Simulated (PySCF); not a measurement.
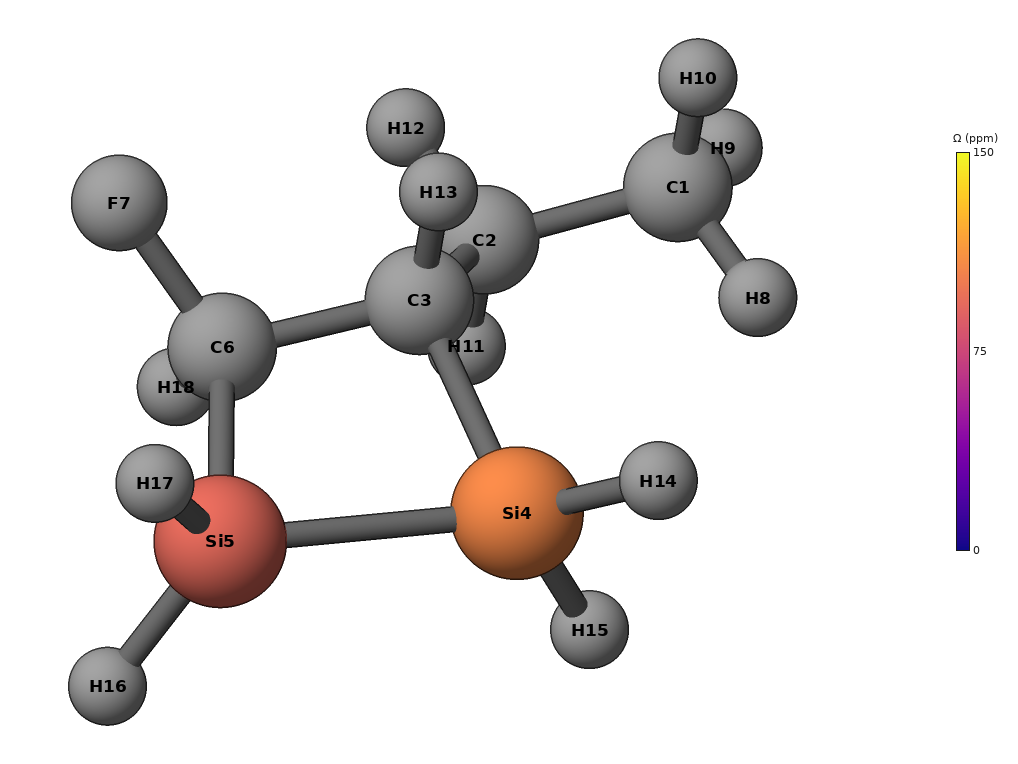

The Si atoms are coloured by the span of their shielding tensor. Computed geometry: GFN2-xTB optimisation. No frequency run is at hand to confirm it as a minimum. Properties computed with GIAO PBE0/pcSseg-1 NMR shielding, non-relativistic, gas phase (PySCF 2.14.0). Principal shieldings σ11 ≤ σ22 ≤ σ33, span Ω = σ33 − σ11, skew κ = 3(σiso − σ22)/Ω.

Question: Which Si atom has the most anisotropic shielding?

Answer: Si4, with a span of 107 ppm.

Give the shielding tensors of the Si atoms.

```json
{"atom": "Si4", "σ11": "363.7", "σ22": "441.6", "σ33": "470.4", "σiso": "425.2", "Ω": "106.8", "κ": "−0.46"}
{"atom": "Si5", "σ11": "375.4", "σ22": "382.1", "σ33": "469.0", "σiso": "408.8", "Ω": "93.5", "κ": "0.86"}
```

Shieldings and span in ppm.

The geometry is semi-empirical. Around Si such bond lengths and angles can be off by a tenth of an ångström or more and by several degrees, and values that hang on the shape move with them.

The PBE0/pcSseg-1 NMR shielding run behind this (18 atoms in its input) took 54 s on one thread of Arm Neoverse N1, with a peak memory of 0.84 GiB. The host was shared with other jobs, which can slow a run.
